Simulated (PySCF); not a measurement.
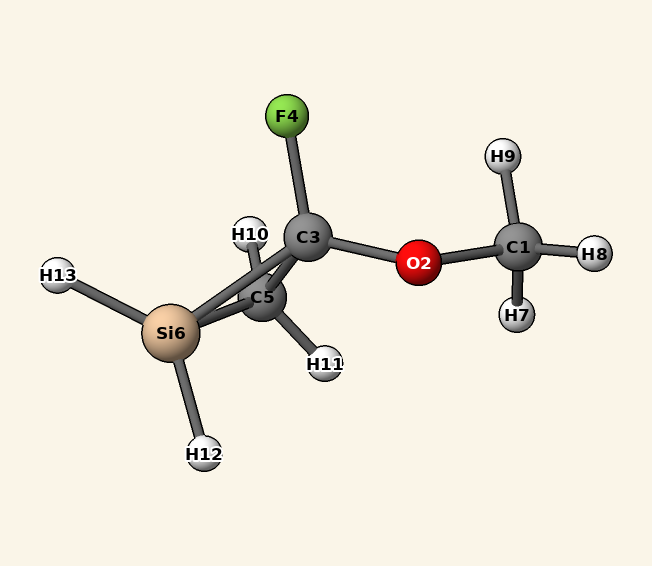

The questions are on isotropic NMR shieldings of the H atoms. Geometry: a frame of a GFN2-xTB molecular-dynamics simulation, not a minimum. Properties computed with GIAO PBE0/pcSseg-1 NMR shielding, non-relativistic, gas phase (PySCF 2.14.0).

Give the isotropic NMR shieldings of the H atoms atom by atom.

```csv
atom,σ (ppm)
H7,27.67
H8,28.31
H9,26.54
H10,30.21
H11,31.82
H12,28.43
H13,28.10
```

Run time: the PBE0/pcSseg-1 NMR shielding run behind this (13 atoms in its input) took 19 s on one thread (processor not recorded).
